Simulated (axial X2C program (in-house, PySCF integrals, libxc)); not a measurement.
# Run report: DbO⁻, relativistic diatomic calculation

System: DbO⁻, single determinant with Ω = 2.
Method: PBE0, two-component X2C with atomic mean-field Coulomb and Gaunt terms, Db dyall-av2z, O dyall-av2z (cores contracted) (axial X2C program (in-house, PySCF integrals, libxc)).

## Log
```
two-component X2C + atomic mean field  PBE0
basis functions 208  fitting functions 507  grid points 5075
iter        total energy     max residual
   1     -39715.786989739     1.07e-05
   2     -39715.786989742     1.06e-05
   3     -39715.786989744     6.67e-06
   4     -39715.786989745     3.51e-06
converged
one-electron -54068.91180566  Coulomb 14792.35914823  exact exchange -152.59982710  xc functional -482.70723215  nuclear repulsion 245.31393884  atomic mean-field constant -49.24121190
```

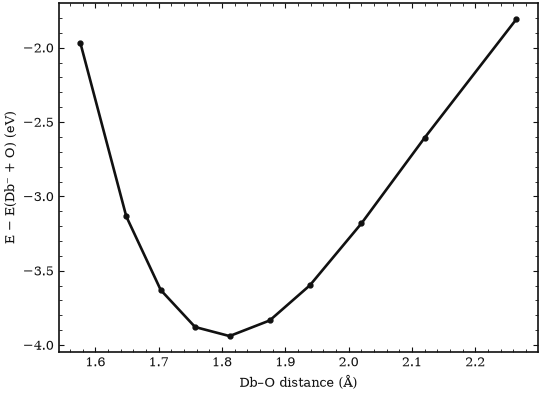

Energy at 10 bond lengths, for one set of occupations held fixed; the line joins the points. A polynomial of degree 6 through 9 points gives rₑ = 1.805 Å, ωₑ = 943.4 cm⁻¹, ωₑxₑ = 4.6 cm⁻¹ and Bₑ = 0.3426 cm⁻¹. The minimum lies 3.94 eV below Db⁻ + O, each computed as one determinant at the same level.

## Input file
```
{"zs": [105, 8], "q": -1, "bas": ["dyall-av2z", "dyall-av2z"], "levels": ["PBE0", "HF", "PBE50", "BP86"], "cc": false, "r0": 1.93, "npts": 10, "nst": 2, "ntry": 6, "opt": {"auxb": 6.0}}
```

The line is the task of a batch: nuclear charges, charge, bases, the levels to run, a first guess of the distance and further settings. This report covers PBE0 with spin-orbit coupling. The log is that of the reference distance 1.812 Å, started from orbitals converged before.

The run was one of a batch that the task file lists, launched with:
```bash
python <driver script> task.json out
```

## What the run reported

| quantity | value |
| --- | --- |
| outcome | converged; a filled level lies above zero |
| bond length rₑ | 1.805 Å |
| ωₑ | 943.4 cm⁻¹ |
| energy at the minimum | −39715.78703 hartree |
| depth below the fragments | 3.94 eV |
| hardware | 1 thread of Arm Neoverse N1, 98 GiB of memory available, shared host |
| wall time | 15 s |

## What is odd here

This input holds a deliberate oddity: sparse fitting set (auxb = 6.0). The program ran to the end. Its numbers are those of the input as typed; this run alone doesn't show how far the oddity moves them. The highest filled level (PBE0, up to 0.80 eV) lies above zero. That is common for anions, where the functional's self-interaction leaves the outer electrons unbound; only the finite basis holds them, so such levels depend on it.
